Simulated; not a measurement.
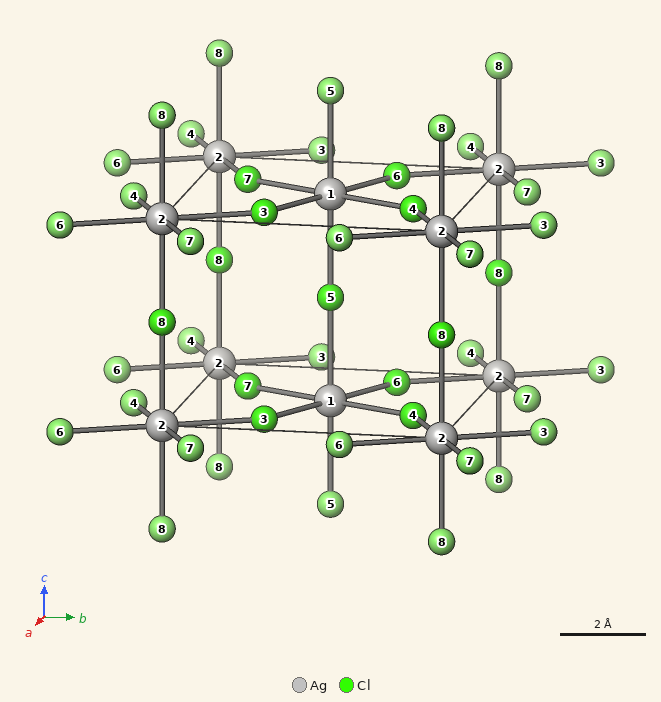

*The structure as given in the input (ball-and-stick view of the cell of the calculation, seen slightly off an axis; neighbours outside the cell are drawn fainter; atoms are numbered from 1 in the order of the input). An atom can appear more than once, as a periodic image.*

Near neighbours in the periodic cell (some may lie outside the picture): Ag has 6 Cl at 2.50 Å; Cl has 2 Ag at 2.50 Å.

**Run report: AgCl$_{3}$, band-structure calculation**

System: AgCl$_{3}$ (8 atoms in the cell).
Method: DFT PBE, scalar-relativistic, plane waves, PAW, no spin polarisation.

The structure was made by a generator, so it may or may not be a known phase. Figures and captions count atoms from 1; the log counts them from 0 in places.

What the program printed
```
scf.n_extra_bands = 20 over 40 filled bands (N_el = 80.0): the run solves 60 bands
Engine: dft, x86_64-unknown-linux-gnu
Pseudopotentials: kind: paw
Pseudopotential: Ag, paw, valence charge 19, recommended cutoff 420 eV (normal), Ag.paw
Pseudopotential: Cl, paw, valence charge 7, recommended cutoff 420 eV (normal), Cl.paw
Functional definition: PBE
  parameter kappa = 0.804
  parameter beta = 0.06672455060314922
  exchange = pbe_x(kappa = kappa, mu = beta*pi^2/3)
  correlation = pbe_c(beta = beta)
Crystal: 8 atoms, lattice volume = 225.555 Å³
Basis set: ecut = 420 eV, 4401 PW (Γ), exchange–correlation on 90×90×72 points (8 copies of the dense FFT grid, shifted against one another)
Bands: 60, of which v1, the nominal top of the filled ones, is band 40 counted from 1 (39 counted from 0)
Symmetry: 16 space group operations
Space group: P4/mbm (ITA 127), of the structure as read, at distance tolerance 6.1e-5 Å
k-points: 50 of 288
Non-local potential: Ag, projectors of the file, l = 0: 3, l = 1: 2, l = 2: 2, l = 3: 1
Non-local potential: Cl, projectors of the file, l = 0: 2, l = 1: 2, l = 2: 2
PAW form: soft (Blöchl's): semilocal exchange-correlation on the pseudo side does not see the compensation charge
PAW one-centre angular grid: Ag, 590 points (default); XC on 64 Gauss nodes
PAW one-centre angular grid: Cl, 110 points (default); XC on 64 Gauss nodes
Initial density: superposition of atomic densities (neutral atoms: chi_scale 0, normalization atom), corrected by the library's trained network
Initial wavefunctions: pseudopotential atomic-orbital guess
Functional: x = pbe(κ = 0.804, μ = 0.2195149727645171), c = pbe(β = 0.06672455060314922)
SCF iter   1: F=—  HF=-21658.943438 eV  |F-HF|=—  |Δ(HF+E_count)|=         —  Δρ=3.71e-3  dr2=3.37e-2  ethr=1.77e-3  ⟨swp⟩=6.0  Hψ=12415  notcnv=0  defer=472
preconditioner: auto → LDOS  [metal: Δε(μ)=0.005 eV  Ē_g=13.468 eV  σ=0.100 eV  W_gap=0.03  n_scr=46 (ndim 8)  ℏωp=19.8 eV  f_vac=0.215  D(μ)=7.59/eV (n_scr^D=62)  β→1.0]
SCF iter   2: F=—  HF=-21658.939859 eV  |F-HF|=—  |Δ(HF+E_count)|=   3.58e-3  Δρ=1.88e-3  dr2=6.41e-3  ethr=4.21e-5  ⟨swp⟩=2.3  Hψ=5320  notcnv=0  defer=573
SCF iter   3: F=—  HF=-21658.938330 eV  |F-HF|=—  |Δ(HF+E_count)|=   1.53e-3  Δρ=5.25e-4  dr2=1.43e-3  ethr=8.01e-6  ⟨swp⟩=2.1  Hψ=3912  notcnv=0  defer=573
SCF iter   4: F=—  HF=-21658.938127 eV  |F-HF|=—  |Δ(HF+E_count)|=   2.03e-4  Δρ=2.15e-4  dr2=2.30e-4  ethr=1.79e-6  ⟨swp⟩=2.3  Hψ=3315  notcnv=0  defer=573
SCF iter   5: F=—  HF=-21658.938082 eV  |F-HF|=—  |Δ(HF+E_count)|=   4.42e-5  Δρ=6.76e-5  dr2=1.19e-5  ethr=2.88e-7  ⟨swp⟩=2.0  Hψ=3175  notcnv=0  defer=573
SCF iter   6: F=—  HF=-21658.938115 eV  |F-HF|=—  |Δ(HF+E_count)|=   3.26e-5  Δρ=1.93e-5  dr2=1.37e-6  ethr=1.48e-8  ⟨swp⟩=2.2  Hψ=3853  notcnv=0  defer=573
SCF iter   7: F=—  HF=-21658.938115 eV  |F-HF|=—  |Δ(HF+E_count)|=   3.35e-8  Δρ=1.06e-5  dr2=3.11e-7  ethr=1.72e-9  ⟨swp⟩=1.3  Hψ=2697  notcnv=0  defer=573
SCF iter   8: F=-21658.938115 eV  HF=-21658.938115 eV  |F-HF|=1.39e-8  |Δ(HF+E_count)|=   3.52e-8  Δρ=2.34e-6  dr2=2.13e-8  ethr=1.25e-10  ⟨swp⟩=19.0  Hψ=23357  notcnv=0
SCF 1 converged in 8 iterations: F = -21658.938115 eV  dr2 = 2.13e-8
  greatest PAW one-centre occupation: 1.001 electrons in one spin orbital (limit 2), on the Ag atom at site 1 (counted from 0), in its partial waves of l = 0
```

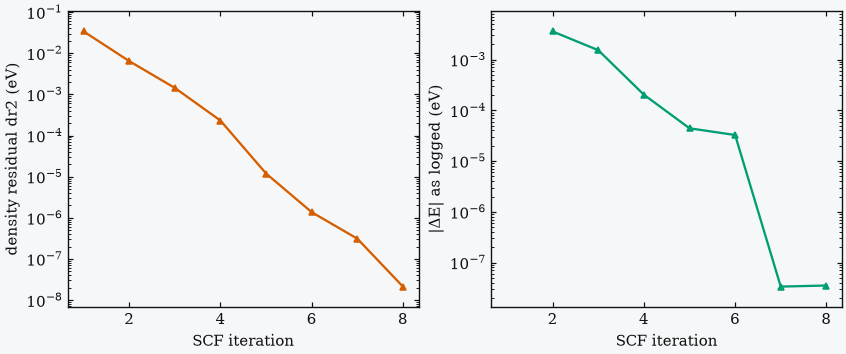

*Convergence of the self-consistent field: density residual dr2 and size of the energy change against the SCF iteration.*

The residual falls at every step.

```
NSCF: frozen V_eff on 129 k-points
NSCF: frozen V_eff on 90 k-points
SCF converged after 8 iterations
Free energy (F): -21658.938115 eV
Harris-Foulkes:  -21658.938115 eV  (|F-HF|=1.39e-8)
Internal energy: -21658.898534 eV  (E = F + TS)
E sigma→0 (E₀):  -21658.918325 eV
Entropy (-TS):   -0.039581 eV (-4.948 meV/atom)
Fermi energy:    1.842235 eV
--- Per-component energies (eV) ---
  E_band       = -1171.122897
  E_kinetic    = 2005.032120
  E_local      = -10450.485677  (includes V_loc(G=0)·N_el)
  E_nonlocal   = 332.211904
  E_hartree    = 4465.036418
  E_xc         = -1004.461692
  E_vxc        = -1191.150748  (∫ρ·V_xc dr)
  E_paw        = -11755.291869  (= ΣΔE_a)
  E_vpaw       = -796.798379  (= ΣTr[D̂ρ^β])
  E_aug_tail   = 0.001183  (compensation charges beyond the density's cutoff)
  E_ewald      = -5250.940922
  E_smearing   = -0.039581  (= −TS)
  E_closure    = -0.000000  (closes the sum)
  Σ components = -21658.938115   (vs F -21658.938115, Δ=0.00e0)
--- Forces (eV/Å), atoms counted from 1 ---
  atom   1  Ag     0.00000000    -0.00000000    -0.00000000
  atom   2  Ag     0.00000000    -0.00000000    -0.00000000
  atom   3  Cl    -0.00040478    -0.00040478    -0.00000000
  atom   4  Cl     0.00040478    -0.00040478     0.00000000
  atom   5  Cl    -0.00000000    -0.00000000     0.00000000
  atom   6  Cl     0.00040478     0.00040478     0.00000000
  atom   7  Cl    -0.00040478     0.00040478    -0.00000000
  atom   8  Cl    -0.00000000    -0.00000000     0.00000000
  max |Σ_I F_I| component: 1.39e-17 eV/Å
--- Stress (GPa, compression-positive) ---
       -0.010159      -0.000000      -0.000000
       -0.000000      -0.010159       0.000000
       -0.000000       0.000000       0.000224
  P = ⅓ Tr σ = -0.0067 GPa (-0.067 kbar)
--- Band table (eV; the first three rows and the last of 50) ---
  k-point 0: bands = ["-89.7091", "-89.7091", "-53.1615", "-53.1615", "-53.1614", "-53.1614", "-53.1543", "-53.1543", "-12.4088", "-11.8243", "-11.7125", "-11.7125", "-11.5512", "-11.4330", "-3.4964", "-3.3465", "-2.6487", "-2.0056", "-2.0056", "-1.7592", "-1.7590", "-1.7590", "-1.5827", "-1.5773", "-1.3988", "-1.3988", "-1.2721", "-0.7210", "-0.3533", "0.4367", "0.4761", "0.7525", "0.7525", "0.8226", "1.0312", "1.1986", "1.1986", "1.2538", "1.2538", "1.3601", "1.3601", "2.8334", "6.0073", "8.9013", "9.5716", "10.5257", "10.5257", "10.7300", "11.9909", "12.0602", "12.0876", "12.0876", "12.3054", "12.5309", "12.5309", "12.7558", "13.8119", "13.8119", "13.9877", "14.5887"]
  k-point 1: bands = ["-89.7091", "-89.7091", "-53.1615", "-53.1615", "-53.1614", "-53.1614", "-53.1543", "-53.1543", "-12.3926", "-11.8235", "-11.7113", "-11.7113", "-11.5262", "-11.4289", "-3.4960", "-3.3473", "-2.6470", "-2.1545", "-2.0515", "-2.0515", "-1.8013", "-1.8013", "-1.7590", "-1.6625", "-1.5825", "-1.3621", "-1.3621", "-0.8448", "0.3961", "0.4786", "0.6983", "0.7651", "0.7651", "0.8017", "1.1700", "1.2003", "1.2003", "1.2935", "1.2935", "1.4068", "1.4068", "2.8343", "6.2461", "9.0674", "9.5952", "10.3949", "10.3949", "10.5788", "11.6376", "12.0964", "12.0964", "12.1654", "12.6209", "12.6209", "12.7192", "12.8834", "13.6963", "13.6963", "14.0304", "14.5785"]
  k-point 2: bands = ["-89.7091", "-89.7091", "-53.1615", "-53.1615", "-53.1614", "-53.1614", "-53.1544", "-53.1544", "-12.3532", "-11.8217", "-11.7084", "-11.7084", "-11.4644", "-11.4185", "-3.4949", "-3.3532", "-2.8109", "-2.6429", "-2.5407", "-2.1538", "-2.1538", "-1.8823", "-1.8823", "-1.7583", "-1.5822", "-1.2955", "-1.2955", "-0.5313", "0.2896", "0.4846", "0.7520", "0.7745", "0.7745", "1.2217", "1.2217", "1.3459", "1.3459", "1.4812", "1.5636", "1.5636", "1.8670", "2.8364", "6.9367", "9.5281", "9.6548", "10.0822", "10.0822", "10.1544", "11.8855", "11.9878", "12.1559", "12.1559", "12.5532", "12.7957", "12.7957", "13.6552", "13.6552", "13.7904", "13.7935", "14.1065"]
  k-point 49: bands = ["-89.7091", "-89.7091", "-53.1615", "-53.1615", "-53.1614", "-53.1614", "-53.1544", "-53.1544", "-11.9052", "-11.9052", "-11.8795", "-11.8795", "-11.3871", "-11.3871", "-3.5103", "-3.5103", "-3.4032", "-3.4032", "-2.3220", "-2.3220", "-2.0369", "-2.0369", "-1.9627", "-1.9627", "-0.8224", "-0.8224", "-0.6862", "-0.6862", "-0.2637", "-0.2637", "0.6037", "0.6037", "0.6243", "0.6243", "1.4461", "1.4461", "1.7328", "1.7328", "1.8606", "1.8606", "2.9484", "2.9484", "9.7306", "9.7306", "9.9548", "9.9548", "10.0864", "10.0864", "11.2433", "11.2433", "11.9765", "11.9765", "12.1476", "12.1476", "13.2047", "13.2047", "13.4112", "13.4112", "13.7201", "13.7201"]
--- Löwdin populations: 8 sites ---
  site symbol       q [e]
     0     Ag     17.9939
     1     Ag     17.9939
     2     Cl      7.2583
     3     Cl      7.2583
     4     Cl      7.3336
     5     Cl      7.2583
     6     Cl      7.2583
     7     Cl      7.3336
  spilling = 0.003897 (of n_electrons = 80.000000)
--- Bader charges: 8 sites ---
  site symbol  charge [e]  shift [e]
     0     Ag      0.8806     0.0052
     1     Ag      0.8806     0.0052
     2     Cl     -0.2720     0.0018
     3     Cl     -0.2720     0.0018
     4     Cl     -0.3366     0.0017
     5     Cl     -0.2720     0.0018
     6     Cl     -0.2720     0.0018
     7     Cl     -0.3366     0.0017
  estimated error of the sums over rays = 1.6e-4 e
```

File bader_charges.tsv
```
# site	symbol	x_ang	y_ang	z_ang	partial_charge_e	electrons	volume_ang3	relative_density_drop	shared_charge_e	partial_wave_shift_e
# quadrature_error_electrons = 1.6e-4
0	Ag	3.3598	3.3598	0.0000	0.88063	46.11937	15.47	-	0.88063	0.00521
1	Ag	0.0000	0.0000	0.0000	0.88064	46.11936	15.47	-	0.88064	0.00521
2	Cl	5.5811	2.2213	0.0000	-0.27200	17.27200	28.37	-	-0.27200	0.00177
3	Cl	4.4983	5.5811	0.0000	-0.27200	17.27200	28.37	-	-0.27200	0.00177
4	Cl	3.3598	3.3598	2.4977	-0.33663	17.33663	30.69	-	-0.33663	0.00166
5	Cl	1.1385	4.4983	0.0000	-0.27200	17.27200	28.37	-	-0.27200	0.00177
6	Cl	2.2213	1.1385	0.0000	-0.27200	17.27200	28.37	-	-0.27200	0.00177
7	Cl	0.0000	0.0000	2.4977	-0.33663	17.33663	30.70	-	-0.33663	0.00166
```

File populations.tsv
```
# site	symbol	l	j	q
# orbitals = lowdin
# n_electrons = 80.000000
# spilling = 0.003897
0	Ag	0_4S	-	1.996515
0	Ag	0_5S	-	0.536298
0	Ag	1_4P	-	5.998363
0	Ag	2_4D	-	9.462753
1	Ag	0_4S	-	1.996515
1	Ag	0_5S	-	0.536298
1	Ag	1_4P	-	5.998363
1	Ag	2_4D	-	9.462753
2	Cl	0_3S	-	1.948156
2	Cl	1_3P	-	5.310114
3	Cl	0_3S	-	1.948156
3	Cl	1_3P	-	5.310114
4	Cl	0_3S	-	1.944666
4	Cl	1_3P	-	5.388968
5	Cl	0_3S	-	1.948156
5	Cl	1_3P	-	5.310114
6	Cl	0_3S	-	1.948156
6	Cl	1_3P	-	5.310114
7	Cl	0_3S	-	1.944666
7	Cl	1_3P	-	5.388968
```

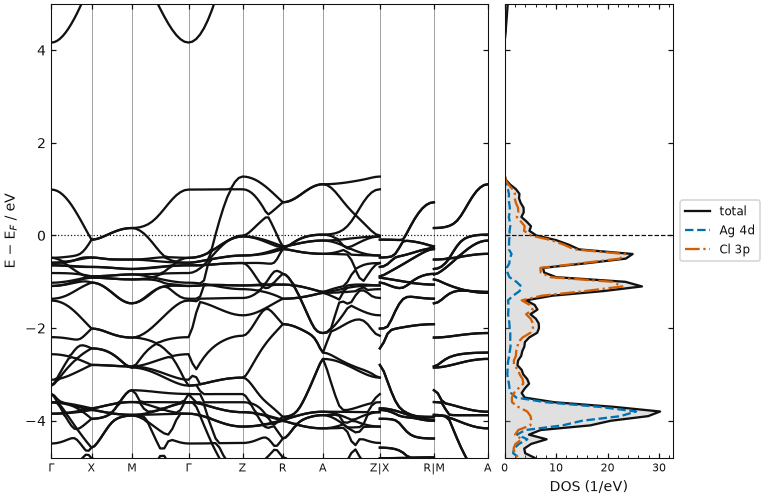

*Band structure along Γ–X–M–Γ–Z–R–A–Z|X–R|M–A and density of states (projected on Löwdin-orthogonalised atomic shells), with energies from the Fermi level.*

Bands cross the Fermi level: a metal at this level of theory.

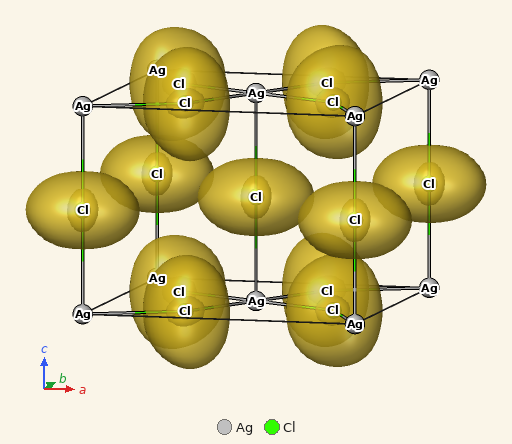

*Isosurface of the ELF at 0.7 (yellow), seen slightly off an axis. Only the valence region is drawn (cores and ρ < 0.01 e/Å³ removed). Sticks mark near contacts. The outline is the cell set on symmetry axes.*

Along the contacts the grid gives the following. Ag–Cl (2.50 Å): the ELF is about 0.25 at the midpoint; a polar contact without a shared pair, in a metal. Core electrons are frozen (PAW), so the fields are smoothed inside the atomic spheres.

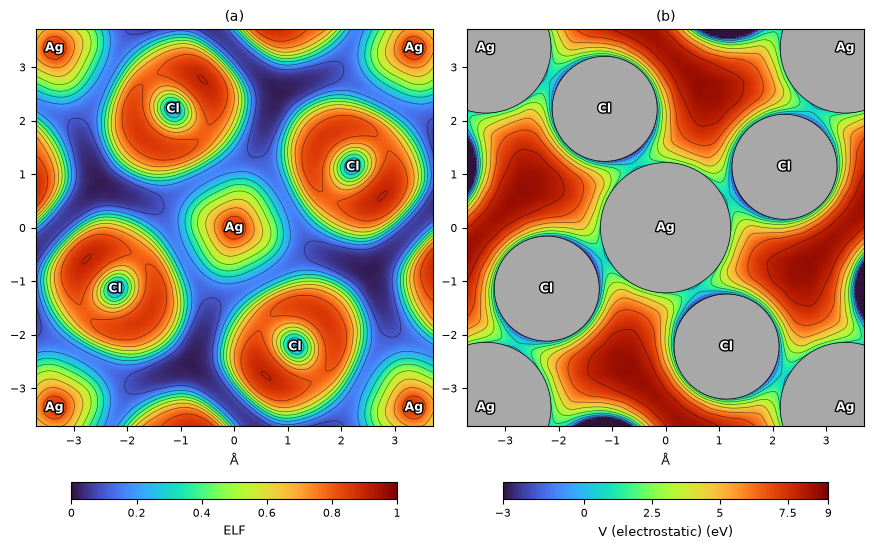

*(a) ELF; (b) electrostatic potential (local pseudopotential plus Hartree) felt by an electron on the (001) plane of the conventional cell. Grey discs, where drawn, cover atomic cores.*

Ag–Cl (2.50 Å): the ELF is about 0.25 at the midpoint; a polar contact without a shared pair, in a metal. The strong features right at Ag lie inside the PAW spheres (semicore, d or f shells) and say nothing about bonding. Outside the cores the potential energy rises away from the atoms and is highest about 1.8 Å from the nearest atoms; outside the discs it spans about 11 eV, and its zero is arbitrary.

The run was set up as follows.

Input
```yaml
crystal:
  lattice:
    - [6.7196083606, 0.0, 0.0]
    - [0.0, 6.7196083606, 0.0]
    - [0.0, 0.0, 4.9953363145]
  atoms:
    - { symbol: Ag, position: [0.5, 0.5, 0.0] }
    - { symbol: Ag, position: [0.0, 0.0, 0.0] }
    - { symbol: Cl, position: [0.8305674594, 0.3305674594, 0.0] }
    - { symbol: Cl, position: [0.6694325406, 0.8305674594, 0.0] }
    - { symbol: Cl, position: [0.5, 0.5, 0.5] }
    - { symbol: Cl, position: [0.1694325406, 0.6694325406, 0.0] }
    - { symbol: Cl, position: [0.3305674594, 0.1694325406, 0.0] }
    - { symbol: Cl, position: [0.0, 0.0, 0.5] }
basis:
  ecutwfc: 420
kpoints:
  mp_grid: { grid: [6, 6, 8] }
  band_path:
    path:
      - [[0.0, 0.0, 0.0], [0.0, 0.5, 0.0], [0.5, 0.5, 0.0], [0.0, 0.0, 0.0], [0.0, 0.0, 0.5], [0.0, 0.5, 0.5], [0.5, 0.5, 0.5], [0.0, 0.0, 0.5]]
      - [[0.0, 0.5, 0.0], [0.0, 0.5, 0.5]]
      - [[0.5, 0.5, 0.0], [0.5, 0.5, 0.5]]
    npoints: 14
hamiltonian:
  xc: pbe
scf:
  occupations: { method: gaussian, width: 0.1 }
  n_extra_bands: 20
output:
  forces: true
  stress: true
  eigenvalues: true
  populations: true
  dos: { projected: true, de: 0.02, nscf_kmesh: { grid: [8, 8, 10] } }
  bader: true
  write_density: true
  write_potential: true
  elf: true
  volumetric_format: npy
```

Launch command:
```bash
dft run input.yaml --threads 1 --pin off --max-ram 2560MiB --backend cpu --events-out ev --progress --plain --runs-dir out
```

Key numbers

| quantity | value |
| --- | --- |
| outcome | converged |
| space group (tolerance 0.01 Å) | P4/mbm (127) |
| electrons treated | 80 |
| free energy | −21658.9381 eV |
| Fermi energy | 1.842 eV |
| gap on the k-point mesh | none (metallic) |
| pressure | −0.01 GPa |
| largest force (length of the vector) | 0.001 eV/Å |
| hardware | 1 thread of Intel Xeon @ 2.70GHz, 189 GiB of memory available, shared host |
| wall time | 2.9 min |
| peak memory | 1.2 GiB |
